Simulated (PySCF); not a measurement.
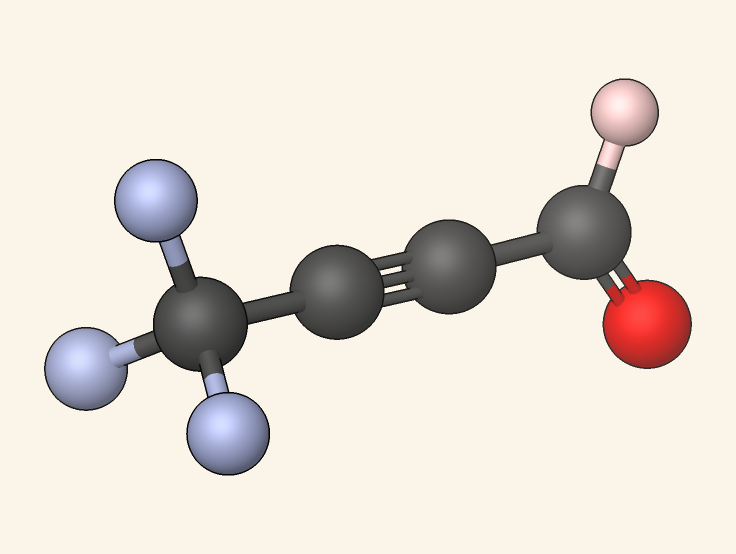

The picture shows a molecular structure as a ball-and-stick model. Double and triple bonds are drawn as two and three sticks. Colours: oxygen red, carbon dark grey, fluorine light blue, hydrogen pink.

The computed structure is the end point of a PBE0-D3(BJ)/def2-SVP optimisation. No frequency run is at hand to confirm it as a minimum.

Describe the molecule.

It has 9 atoms: 4 carbon, 1 hydrogen, 3 fluorine and 1 oxygen (C4HF3O). Its SMILES string is `O=CC#CC(F)(F)F`. It has no ring. Among its groups: aldehyde, alkyne, C–F bond. The point group is Cs. Coordination: 1 C trigonal planar; 2 C linear; 1 C tetrahedral.

The parts below concern this one geometry. Atoms keep their numbers from picture to picture.

## Polarisability

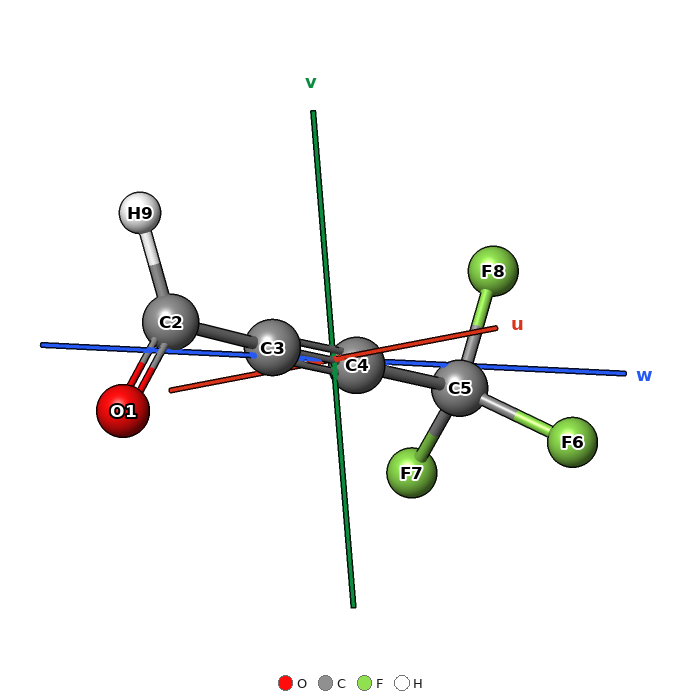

The lines u, v and w are the principal axes of the static dipole polarisability. No frequency run is at hand to confirm it as a minimum. Method: CAM-B3LYP/def2-SVPD (PySCF 2.14.0).

Question: Along which axis is the molecule most polarisable, and along which least?

Answer: Most along w (nearly parallel to the C3–C4 bond), least along u.

Question: Give the three principal values.

Answer: u 37.3, v 44.0, w 79.4 bohr³; mean 53.6, anisotropy 39.2 bohr³.

## Excitation

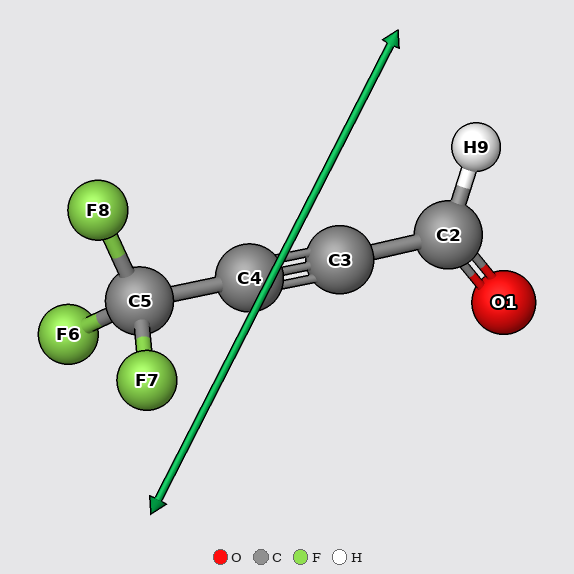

The double arrow shows the direction of the transition dipole to excited singlet state 9 (its length means nothing). No frequency run is at hand to confirm it as a minimum. Properties computed with TDDFT CAM-B3LYP/def2-SVPD, vertical, gas phase, core orbitals frozen in the response (PySCF 2.14.0).

Question: Where does the transition lie, and how strong is it?

Answer: 8.87 eV (140 nm), oscillator strength 0.026, mainly HOMO−2 → LUMO+2 (weight 0.84); transition dipole 0.88 D.

## Charges

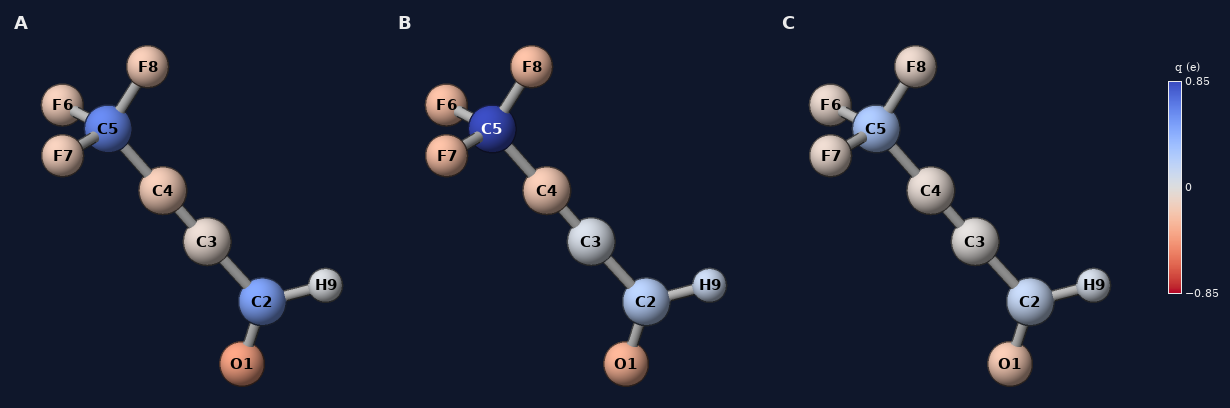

Atomic charges of one calculation by 3 schemes, on one colour scale. No frequency run is at hand to confirm it as a minimum. Level of theory: PBE0/pcSseg-1 (PySCF 2.14.0).

Question: The schemes are ESP-fitted, Hirshfeld, Mulliken. Which panel shows which?

Answer: A ESP-fitted, B Mulliken, C Hirshfeld.

List the charges (e), one line for each set of equivalent atoms.

```csv
atom,ESP-fitted,Mulliken,Hirshfeld
O1,−0.39,−0.31,−0.19
C2,0.48,0.22,0.15
C3,−0.06,0.05,−0.01
C4,−0.17,−0.18,−0.05
C5,0.61,0.85,0.27
"F6, F7",−0.16,−0.25,−0.08
F8,−0.17,−0.25,−0.08
H9,0.03,0.12,0.07
```

Mulliken values depend strongly on the basis set and can even reverse the polarity of a bond.

Wall-clock times with 9 atoms in the input: PBE0/pcSseg-1 NMR shielding, 22 s; PBE0-D3(BJ)/def2-SVP geometry optimisation, 71 s; TDDFT CAM-B3LYP/def2-SVPD, 4.2 min. They ran on one thread of Arm Neoverse N1. This isn't a like-for-like benchmark. The hosts were shared with other jobs, which can slow a run.
